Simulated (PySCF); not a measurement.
Run report: C$_{5}$H$_{7}$NSSi, NMR shielding calculation

System: C$_{5}$H$_{7}$NSSi.
Method: GIAO wB97X-D/pcSseg-1 NMR shielding, non-relativistic, gas phase (PySCF 2.14.0).

The geometry comes from this level: GFN2-xTB. Figures and captions count atoms from 1; the log counts them from 0 in places.

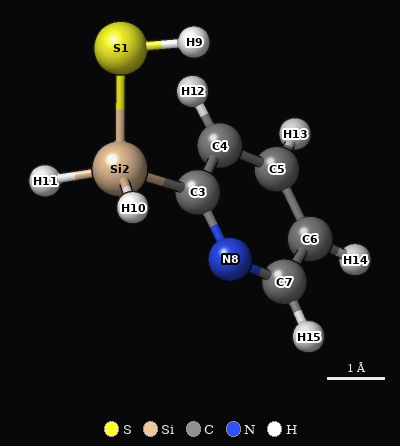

The input geometry (ball-and-stick view, seen at a tilt; atoms are numbered from 1 in the order of the input). Bond lengths as drawn: C–C 1.38 to 1.39 Å, C–H 1.08 Å, C–N 1.32 to 1.33 Å, C–Si 1.89 Å, H–S 1.33 Å, H–Si 1.46 Å and S–Si 2.16 Å.

**The input**
```
{"job": {"xc": "wB97X-D", "basis": "pcSseg-1", "kind": "nmr", "pop": false}, "charge": 0, "multiplicity": 1}
S      3.364130     0.836774     0.199385
Si     2.108270    -0.918228     0.133156
C      0.307697    -0.360195    -0.012663
C     -0.205823     0.786996     0.586498
C     -1.548575     1.087199     0.429370
C     -2.336786     0.231832    -0.323263
C     -1.736080    -0.887880    -0.881862
N     -0.457999    -1.176951    -0.733041
H      2.858120     1.438211    -0.867359
H      2.478473    -1.721124    -1.022958
H      2.385353    -1.549194     1.415962
H      0.443836     1.430748     1.161276
H     -1.972048     1.971818     0.883879
H     -3.387098     0.426930    -0.475911
H     -2.305885    -1.588947    -1.479066
```

The first line tells a small driver script what to run in PySCF; the rest is the geometry in Å.

Machine: 1 CPU thread, shared host.

Run as:
```bash
OMP_NUM_THREADS=1 python <driver script> task.json out
```

**What the program printed**
```
coarse grid: 14080 points
cycle   1  E = -936.9439739747  dE =  1.471e+00  |g| = 3.787e-01  |ddm| = 3.751e+00
cycle   2  E = -936.9698079237  dE = -2.583e-02  |g| = 3.150e-01  |ddm| = 8.074e-01
cycle   3  E = -936.9898665703  dE = -2.006e-02  |g| = 6.476e-02  |ddm| = 3.283e-01
cycle   4  E = -936.9906829907  dE = -8.164e-04  |g| = 3.232e-02  |ddm| = 8.320e-02
cycle   5  E = -936.9909258960  dE = -2.429e-04  |g| = 6.654e-03  |ddm| = 4.482e-02
cycle   6  E = -936.9909385766  dE = -1.268e-05  |g| = 2.559e-03  |ddm| = 1.140e-02
cycle   7  E = -936.9909405843  dE = -2.008e-06  |g| = 7.645e-04  |ddm| = 3.579e-03
final grid: 128312 points
cycle   8  E = -937.0452922200  dE = -2.130e-04  |g| = 6.084e-03  |ddm| = 4.814e-02
cycle   9  E = -937.0452950104  dE = -2.790e-06  |g| = 5.355e-03  |ddm| = 1.125e-02
cycle  10  E = -937.0453004461  dE = -5.436e-06  |g| = 1.131e-03  |ddm| = 4.538e-03
cycle  11  E = -937.0453007125  dE = -2.664e-07  |g| = 4.512e-04  |ddm| = 1.588e-03
cycle  12  E = -937.0453007653  dE = -5.282e-08  |g| = 9.762e-05  |ddm| = 5.761e-04
cycle  13  E = -937.0453007685  dE = -3.119e-09  |g| = 2.764e-05  |ddm| = 1.676e-04
cycle  14  E = -937.0453007689  dE = -4.436e-10  |g| = 1.260e-05  |ddm| = 7.017e-05
```

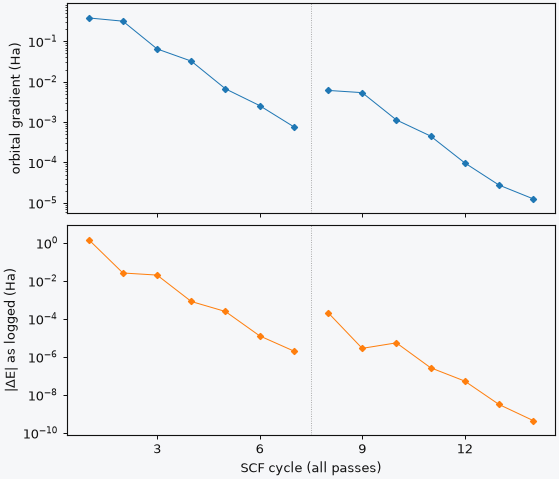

Convergence of the self-consistent field: orbital gradient and size of the energy change against the SCF cycle. The dotted line marks the change from a coarse to the final integration grid. The first 7 cycles use a coarse grid, the final grid takes over at cycle 8, and the field converges after 14 cycles in all.

```
converged SCF energy = -937.0453007689

GIAO shielding tensors (ppm)
atom      isotropic    diamagn.    paramagn.     s11        s22        s33       span
  0 S      747.944    1057.723    -309.779    650.589    700.941    892.303    241.715
  1 Si     387.090     879.761    -492.671    339.568    407.965    413.737     74.169
  2 C       17.490     256.243    -238.753    -83.586    -15.307    151.362    234.948
  3 C       49.311     257.688    -208.377    -76.399     42.289    182.044    258.443
  4 C       44.784     253.632    -208.847    -74.627     25.806    183.174    257.801
  5 C       57.184     259.276    -202.092    -58.916     51.155    179.311    238.227
  6 C       31.087     250.587    -219.500    -82.555     27.212    148.605    231.160
  7 N     -111.750     332.106    -443.856   -445.275   -197.983    308.007    753.281
  8 H       31.760      32.268      -0.509     24.510     28.586     42.184     17.674
  9 H       26.415      28.527      -2.112     21.494     25.299     32.454     10.960
 10 H       26.661      28.387      -1.726     23.633     24.700     31.652      8.019
 11 H       23.657      33.686     -10.029     19.640     20.904     30.426     10.786
 12 H       23.846      30.944      -7.098     20.574     23.651     27.315      6.741
 13 H       24.409      30.377      -5.968     21.754     23.837     27.636      5.883
 14 H       22.834      29.751      -6.917     18.826     22.849     26.825      7.999
```

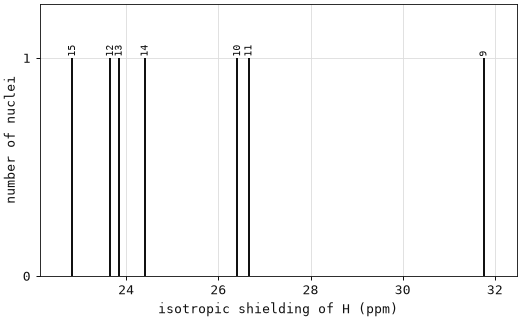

Isotropic shieldings of the hydrogen nuclei in this fixed geometry, labelled by atom number; shielding grows to the right, so chemical shift grows to the left. The least shielded is H15 (22.8 ppm), the most shielded H9 (31.8 ppm).

**Summary**

```csv
quantity,value
outcome,converged
total energy,−937.045301 hartree
HOMO,−9.09 eV
LUMO,0.50 eV
dipole moment,3.01 D
"isotropic shielding, S",747.9 ppm
"isotropic shielding, Si",387.1 ppm
"isotropic shielding, C",17.5 to 57.2 ppm
"isotropic shielding, N",−111.8 ppm
"isotropic shielding, H",22.8 to 31.8 ppm
wall time,60 s
peak memory,0.96 GiB
```

Hardware: one thread of Intel Xeon Platinum 8259CL. The machine was shared with other jobs.
